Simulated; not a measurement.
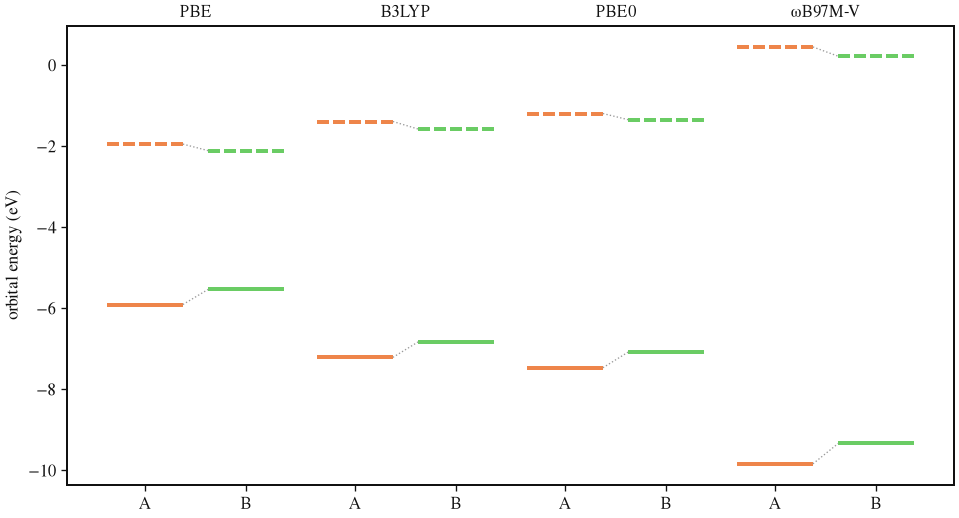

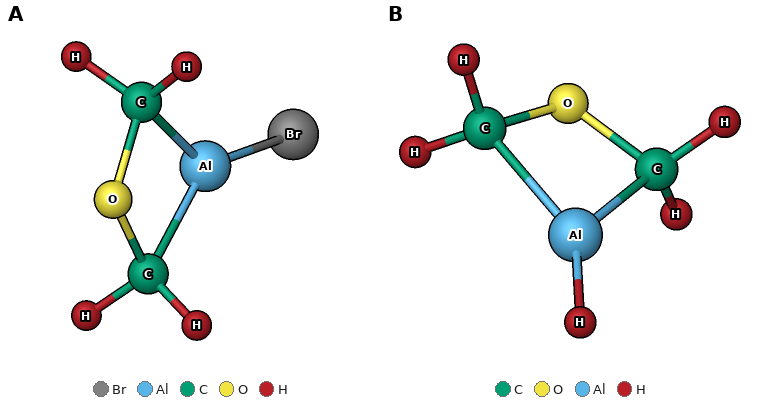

One change: A, C₂H₄AlBrO (SMILES [Br][Al]1[CH2]O[CH2]1), becomes B, C₂H₅AlO (SMILES [CH2]1O[CH2][AlH]1). Br on Al is replaced by H. HOMO (solid) and LUMO (dashed) computed in def2-TZVPP at PBE0-D4/def2-TZVP geometries, both minima by their frequencies, gas phase. Empty levels above zero depend strongly on the basis.

> What does the change do to HOMO and LUMO?

PBE: the HOMO rises by 0.37 eV, the LUMO falls by 0.16 eV, and the separation goes from 3.96 to 3.42 eV. B3LYP: the HOMO rises by 0.38 eV, the LUMO falls by 0.19 eV, and the separation goes from 5.82 to 5.25 eV. PBE0: the HOMO rises by 0.39 eV, the LUMO falls by 0.15 eV, and the separation goes from 6.27 to 5.74 eV. ωB97M-V: the HOMO rises by 0.50 eV, the LUMO falls by 0.23 eV, and the separation goes from 10.29 to 9.56 eV.

> Do the functionals agree on the effect?

They agree on the direction for both levels; the HOMO shift lies between 0.37 and 0.50 eV and the LUMO shift between −0.23 and −0.15 eV, while the separations themselves differ by up to 6.3 eV between functionals.
